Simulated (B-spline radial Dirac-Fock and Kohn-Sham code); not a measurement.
The ion Th³⁺ ([Rn] 5f1). The calculation used the impulse approximation on Dirac–Fock orbitals (average of configuration) (a radial B-spline solver). Open shells are averaged over j.

Predict the main features of the following plot. Compton profiles of the subshells 2s1/2 and 5d5/2, per electron.

2s1/2: J(0) = 0.0275, half width 15 a.u., ⟨p⟩ = 38.0 a.u.; 5d5/2: J(0) = 0.158, half width 2.8 a.u., ⟨p⟩ = 4.60 a.u. Of these the tallest at pz = 0 is 5d5/2.

Here it is:

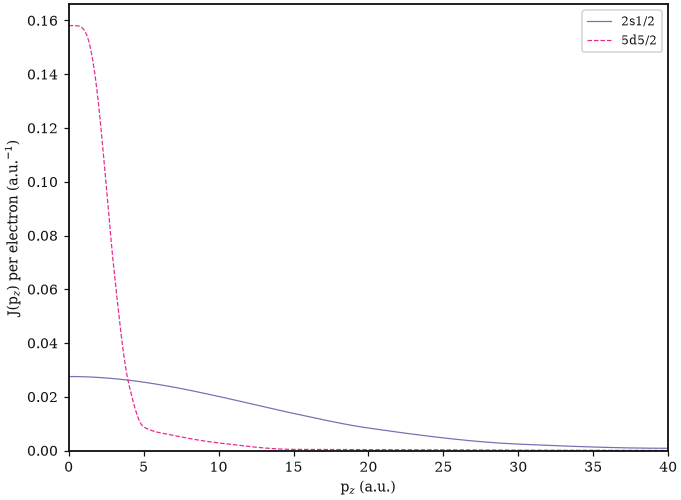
